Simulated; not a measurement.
Single-point calculation, with input and output: Sr₈Ti₈O₂₃F (charge −1) (part 1 of 2)

Sr₈Ti₈O₂₃F (defect cell, 40 atoms in the cell, total charge −1), computed with DFT, HSE06, PAW, plane waves (unnamed code).

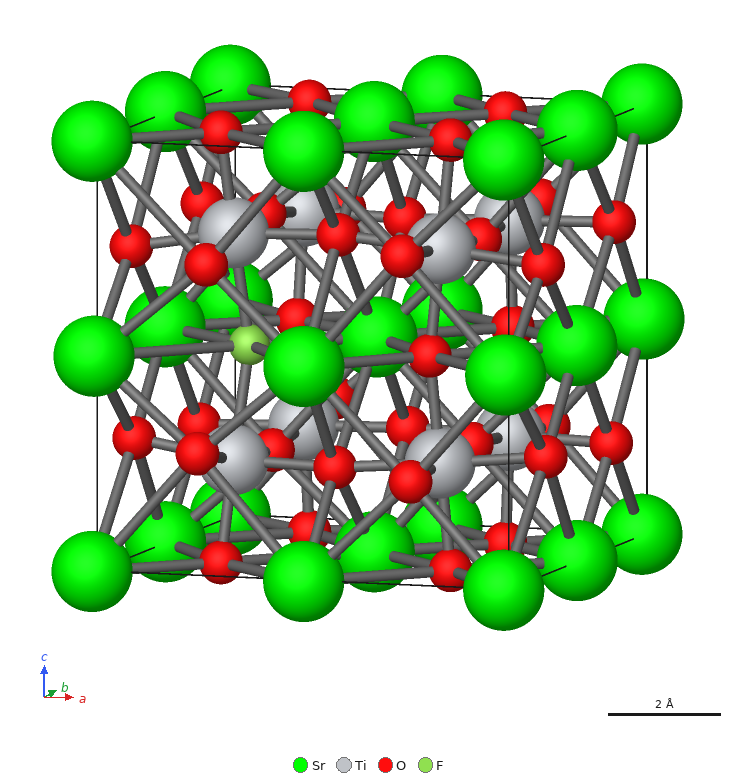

The structure as given in the input (ball-and-stick view of the cell of the calculation, seen slightly off an axis).

## Input
```yaml
crystal:
  lattice:
    - [7.782821, 0.000000, 0.000000]
    - [0.000000, 7.782821, 0.000000]
    - [0.000000, 0.000000, 7.782821]
  atoms:
    - { symbol: Sr, position: [0.989666, 0.993909, 0.998509] }
    - { symbol: Sr, position: [0.993684, 0.996291, 0.498719] }
    - { symbol: Sr, position: [0.995997, 0.506474, 0.001072] }
    - { symbol: Sr, position: [0.995441, 0.505032, 0.500972] }
    - { symbol: Sr, position: [0.502338, 0.998262, 0.996878] }
    - { symbol: Sr, position: [0.503181, 0.997049, 0.497042] }
    - { symbol: Sr, position: [0.503224, 0.505925, 0.000015] }
    - { symbol: Sr, position: [0.508335, 0.509910, 0.499193] }
    - { symbol: Ti, position: [0.247077, 0.248787, 0.236526] }
    - { symbol: Ti, position: [0.247485, 0.249852, 0.763608] }
    - { symbol: Ti, position: [0.249318, 0.751608, 0.250814] }
    - { symbol: Ti, position: [0.249939, 0.751434, 0.748894] }
    - { symbol: Ti, position: [0.748655, 0.251029, 0.250151] }
    - { symbol: Ti, position: [0.749115, 0.251224, 0.748546] }
    - { symbol: Ti, position: [0.749679, 0.751111, 0.249176] }
    - { symbol: Ti, position: [0.749419, 0.750808, 0.749893] }
    - { symbol: O, position: [0.226692, 0.220388, 0.000207] }
    - { symbol: O, position: [0.254888, 0.776625, 0.000600] }
    - { symbol: O, position: [0.243953, 0.723428, 0.500344] }
    - { symbol: O, position: [0.770694, 0.261687, 0.000379] }
    - { symbol: O, position: [0.728128, 0.238183, 0.500214] }
    - { symbol: O, position: [0.743868, 0.738268, 0.000060] }
    - { symbol: O, position: [0.753930, 0.760919, 0.500344] }
    - { symbol: O, position: [0.003224, 0.258376, 0.274955] }
    - { symbol: O, position: [0.003408, 0.237928, 0.723602] }
    - { symbol: O, position: [0.000338, 0.739711, 0.243972] }
    - { symbol: O, position: [0.000561, 0.760049, 0.754953] }
    - { symbol: O, position: [0.498425, 0.237479, 0.231121] }
    - { symbol: O, position: [0.498567, 0.260096, 0.768433] }
    - { symbol: O, position: [0.500506, 0.757825, 0.255623] }
    - { symbol: O, position: [0.500327, 0.737360, 0.744443] }
    - { symbol: O, position: [0.243057, 0.001511, 0.282289] }
    - { symbol: O, position: [0.264455, 0.001600, 0.722221] }
    - { symbol: O, position: [0.260371, 0.496697, 0.227096] }
    - { symbol: O, position: [0.239960, 0.497220, 0.775556] }
    - { symbol: O, position: [0.761510, 0.999254, 0.239809] }
    - { symbol: O, position: [0.741587, 0.999441, 0.763368] }
    - { symbol: O, position: [0.742632, 0.499436, 0.262779] }
    - { symbol: O, position: [0.762769, 0.499522, 0.738818] }
    - { symbol: F, position: [0.274948, 0.282599, 0.500526] }
  symmetry: { detect: false }
kpoints:
  mp_grid: { grid: [1, 1, 1], shift: [0.25, 0.25, 0.25] }
hamiltonian:
  xc: hse06
total_charge: -1
scf:
  occupations: { method: fermi_dirac, width: 0.01 }
output:
  forces: true
  eigenvalues: true
  populations: true
  charged_corrections: { epsilon: 300 }
  eigenstates: { kpoints: [[0.25, 0.25, 0.25]], e_range: [-6.0, 6.0], localisation: true }
```

Machine: 8 threads of Intel Xeon, 18 GiB of memory available, shared host.

Run as:
```bash
dft run in.yaml --threads 8 --pin off --max-ram 17100MiB --runs-dir r --events-out ev --progress --plain
```

## What the program printed
```
Pseudopotentials: kind: paw
Functional definition: HSE06
  parameter a = 0.25
  parameter omega = 0.11/bohr
  exchange = pbe_x - a*pbe_x_sr(omega) + a*exact_x_sr(omega)
  correlation = pbe_c
Crystal: 40 atoms, lattice volume = 471.423 Å³
Basis set: ecut = 420 eV, 9171 PW (Γ), exchange–correlation on 108×108×108 points (8 copies of the dense FFT grid, shifted against one another)
Bands: 201, of which v1, the nominal top of the filled ones, is band 161 counted from 1 (160 counted from 0)
Symmetry: 1 space group operations
k-points: 1
Non-local potential: Sr, projectors of the file, l = 0: 3, l = 1: 2, l = 2: 2
Non-local potential: Ti, projectors of the file, l = 0: 3, l = 1: 2, l = 2: 3, l = 3: 1
Non-local potential: O, projectors of the file, l = 0: 2, l = 1: 2, l = 2: 1
Non-local potential: F, projectors of the file, l = 0: 2, l = 1: 2, l = 2: 1
PAW form: soft (Blöchl's): semilocal exchange-correlation on the pseudo side does not see the compensation charge
PAW frozen core: Sr, regenerated for the run's functional, and the local potential with it (the file was generated under x = pbe(κ = 0.804, μ = 0.2195149727645171), c = pbe(β = 0.06672455060314922))
PAW frozen core: Ti, regenerated for the run's functional, and the local potential with it (the file was generated under x = pbe(κ = 0.804, μ = 0.2195149727645171), c = pbe(β = 0.06672455060314922))
PAW frozen core: O, regenerated for the run's functional, and the local potential with it (the file was generated under x = pbe(κ = 0.804, μ = 0.2195149727645171), c = pbe(β = 0.06672455060314922))
PAW frozen core: F, regenerated for the run's functional, and the local potential with it (the file was generated under x = pbe(κ = 0.804, μ = 0.2195149727645171), c = pbe(β = 0.06672455060314922))
PAW one-centre angular grid: Sr, 110 points (default); XC on 64 Gauss nodes
PAW one-centre angular grid: Ti, 590 points (default); XC on 64 Gauss nodes
PAW one-centre angular grid: O, 110 points (default); XC on 96 Gauss nodes
PAW one-centre angular grid: F, 110 points (default); XC on 64 Gauss nodes
Initial density: superposition of atomic densities (neutral atoms scaled as one to the charged cell's electrons: chi_scale 0, normalization atom), corrected by the library's trained network
Initial wavefunctions: pseudopotential atomic-orbital guess
Functional: x = pbe(κ = 0.804, μ = 0.2195149727645171), c = pbe(β = 0.06672455060314922), warm-up for x = pbe(κ = 0.804, μ = 0.2195149727645171) + 0.25 (exact − pbe) at short range (hse, ω = 0.20786987370883472 Å⁻¹), c = pbe(β = 0.06672455060314922); HSE06 as pw.x's `hse` composes it (authors' and Libxc's form: `xc: wpbeh`)
SCF iter   1: F=—  HF=-62263.755443 eV  |F-HF|=—  |Δ(HF+E_count)|=         —  Δρ=1.35e-2  dr2=1.24e0  ethr=1.77e-3  ⟨swp⟩=17.0  Hψ=934  notcnv=0
preconditioner: auto → none  [insulator: Δε(μ)=0.070 eV  Ē_g=12.473 eV  σ=0.010 eV  W_gap=0.94  n_scr=146 (ndim 8)  ℏωp=26.6 eV  f_vac=0.000  D(μ)=11.38/eV (n_scr^D=80)]
iter 2 solved again at ethr=2.72e-5 eV; its pass at ethr=3.85e-4 eV (dr2=8.76e-2 eV) is discarded
SCF iter   2: F=—  HF=-62263.640823 eV  |F-HF|=—  |Δ(HF+E_count)|=   1.15e-1  Δρ=4.32e-3  dr2=8.11e-2  ethr=2.72e-5  ⟨swp⟩=9.0  Hψ=945  notcnv=0  defer=3
SCF iter   3: F=—  HF=-62263.629852 eV  |F-HF|=—  |Δ(HF+E_count)|=   1.10e-2  Δρ=2.06e-3  dr2=3.86e-2  ethr=2.52e-5  ⟨swp⟩=7.0  Hψ=468  notcnv=0  defer=2
SCF iter   4: F=—  HF=-62263.628658 eV  |F-HF|=—  |Δ(HF+E_count)|=   1.19e-3  Δρ=7.28e-4  dr2=1.42e-3  ethr=1.20e-5  ⟨swp⟩=6.0  Hψ=414  notcnv=0  defer=2
SCF iter   5: F=—  HF=-62263.628677 eV  |F-HF|=—  |Δ(HF+E_count)|=   1.83e-5  Δρ=2.56e-4  dr2=2.88e-4  ethr=4.40e-7  ⟨swp⟩=9.0  Hψ=560  notcnv=0  defer=2
SCF iter   6: F=—  HF=-62263.628665 eV  |F-HF|=—  |Δ(HF+E_count)|=   1.17e-5  Δρ=7.95e-5  dr2=3.35e-5  ethr=8.94e-8  ⟨swp⟩=3.0  Hψ=368  notcnv=0  defer=2
SCF iter   7: F=—  HF=-62263.628666 eV  |F-HF|=—  |Δ(HF+E_count)|=   4.86e-7  Δρ=4.54e-5  dr2=6.90e-6  ethr=1.04e-8  ⟨swp⟩=4.0  Hψ=378  notcnv=0  defer=2
SCF iter   8: F=—  HF=-62263.628665 eV  |F-HF|=—  |Δ(HF+E_count)|=   4.48e-7  Δρ=9.90e-6  dr2=4.10e-7  ethr=2.14e-9  ⟨swp⟩=4.0  Hψ=381  notcnv=0  defer=2
SCF iter   9: F=—  HF=-62263.628665 eV  |F-HF|=—  |Δ(HF+E_count)|=   4.76e-8  Δρ=3.61e-6  dr2=3.18e-8  ethr=1.27e-10  ⟨swp⟩=6.0  Hψ=481  notcnv=0  defer=1
SCF iter  10: F=—  HF=-62263.628665 eV  |F-HF|=—  |Δ(HF+E_count)|=   2.02e-9  Δρ=1.23e-6  dr2=5.50e-9  ethr=9.88e-12  ⟨swp⟩=3.0  Hψ=481  notcnv=0
SCF iter  11: F=—  HF=-62263.628665 eV  |F-HF|=—  |Δ(HF+E_count)|=  3.42e-10  Δρ=4.44e-7  dr2=1.20e-9  ethr=3.70e-12 (applied; sched 1.71e-12)  ⟨swp⟩=2.0  Hψ=364  notcnv=0
SCF iter  12: F=-62263.628665 eV  HF=-62263.628665 eV  |F-HF|=5.09e-11  |Δ(HF+E_count)|=  2.91e-11  Δρ=1.30e-7  dr2=8.53e-11  ethr=3.70e-12 (applied; sched 1.00e-12)  ⟨swp⟩=2.0  Hψ=364  notcnv=0
SCF 1 converged in 12 iterations: F = -62263.628665 eV  dr2 = 8.53e-11
  greatest PAW one-centre occupation: 0.999 electrons in one spin orbital (limit 2), on the Ti atom at site 14 (counted from 0), in its partial waves of l = 0
Initial density: handed on by an earlier stage of this run
Initial wavefunctions: those handed on with the density
Functional: x = pbe(κ = 0.804, μ = 0.2195149727645171) + 0.25 (exact − pbe) at short range (hse, ω = 0.20786987370883472 Å⁻¹), c = pbe(β = 0.06672455060314922); HSE06 as pw.x's `hse` composes it (authors' and Libxc's form: `xc: wpbeh`)
Exchange kernel: α = 0.2500, screened, ω = 0.2079 Å⁻¹, Wigner–Seitz truncation, v(0) = 760.8953 eV·Å³, q-mesh 1×1×1, nearest image of the exchange supercell L = 7.78 Å, pair-density grid 40×40×40, without the augmentation charges, whose exchange is taken in its separable form (sized by the pseudopotential files, 54×54×54 at the most)
Frozen-core exchange: fock
iter 1 solved again at ethr=8.81e-4 eV; its pass at ethr=1.00e-1 eV (dr2=2.84e0 eV) is discarded
SCF iter   1: F=—  HF=-62278.079575 eV  |F-HF|=—  |Δ(HF+E_count)|=         —  Δρ=2.42e-2  dr2=3.78e0  ethr=8.81e-4  ⟨swp⟩=6.0  Hψ=931  notcnv=0
eigensolver tolerance schedule calibrated: the retry pair's looser diagonalisation under-reported the residual by θ = 0.23 (0.11/decade); ethr = c·dr2/N_el runs at the constant in force after the calibration composes with the one it found (an armed cap, an earlier calibration), c = 8.1e-2
preconditioner: auto → none  [insulator: Δε(μ)=0.458 eV  Ē_g=15.266 eV  σ=0.010 eV  W_gap=1.00  n_scr=146 (ndim 8)  ℏωp=26.5 eV  f_vac=0.000  D(μ)=0.00/eV (n_scr^D=0)]
SCF iter   2: F=—  HF=-62277.528801 eV  |F-HF|=—  |Δ(HF+E_count)|=   5.51e-1  Δρ=2.33e-2  dr2=2.42e0  ethr=8.81e-4  ⟨swp⟩=6.0  Hψ=654  notcnv=0
SCF iter   3: F=—  HF=-62277.032203 eV  |F-HF|=—  |Δ(HF+E_count)|=   4.97e-1  Δρ=8.56e-3  dr2=9.82e-1  ethr=6.06e-4  ⟨swp⟩=5.0  Hψ=528  notcnv=0
SCF iter   4: F=—  HF=-62276.982656 eV  |F-HF|=—  |Δ(HF+E_count)|=   4.95e-2  Δρ=5.08e-3  dr2=2.38e-1  ethr=2.01e-4  ⟨swp⟩=5.0  Hψ=455  notcnv=0
Mixer restart at iter 15: flushing history
hybrid outer 1: dexx = +2.341e-1 eV, tail = 4.75e-4 eV
preconditioner: auto → none  [insulator: Δε(μ)=0.488 eV  Ē_g=14.689 eV  σ=0.010 eV  W_gap=1.00  n_scr=146 (ndim 8)  ℏωp=26.5 eV  f_vac=0.000  D(μ)=0.00/eV (n_scr^D=0)]
SCF iter  18: F=—  HF=-62277.159730 eV  |F-HF|=—  |Δ(HF+E_count)|=   5.49e-9  Δρ=9.55e-7  dr2=7.76e-9  ethr=4.41e-12 (applied; sched 2.38e-12)  ⟨swp⟩=6.0  Hψ=389  notcnv=0  defer=2
SCF iter  19: F=—  HF=-62277.159730 eV  |F-HF|=—  |Δ(HF+E_count)|=   1.27e-9  Δρ=5.11e-7  dr2=1.03e-9  ethr=4.31e-12 (applied; sched 1.90e-12)  ⟨swp⟩=6.0  Hψ=380  notcnv=0  defer=2
SCF iter  20: F=—  HF=-62277.159730 eV  |F-HF|=—  |Δ(HF+E_count)|=  2.04e-10  Δρ=3.60e-7  dr2=7.12e-10  ethr=4.10e-12 (applied; sched 1.00e-12)  ⟨swp⟩=2.0  Hψ=362  notcnv=0
SCF iter  21: F=-62277.159730 eV  HF=-62277.159730 eV  |F-HF|=2.04e-10  |Δ(HF+E_count)|=  2.18e-11  Δρ=2.42e-7  dr2=3.06e-10  ethr=4.10e-12 (applied; sched 1.00e-12)  ⟨swp⟩=2.0  Hψ=362  notcnv=0
SCF 3 converged in 21 iterations: F = -62277.159730 eV  dr2 = 3.06e-10
  Residual-converged pass: ⟨swp⟩=4.0  Hψ=466  notcnv=0  max |occ|·‖R‖ = 2.0e-7 eV (tolerance 2.7e-7 eV)  dr2=3.19e-10  dr2_onsite=3.79e-11  max |Δocc| = 3.5e-19
hybrid outer 2: dexx = +2.841e-4 eV, tail = 5.05e-7 eV, Δε = 3.67e-3 eV (about 3.63e-4 eV left of the loop's levels), ΔF = 4.50e-3 eV/Å (tail 1.37e-3)
```
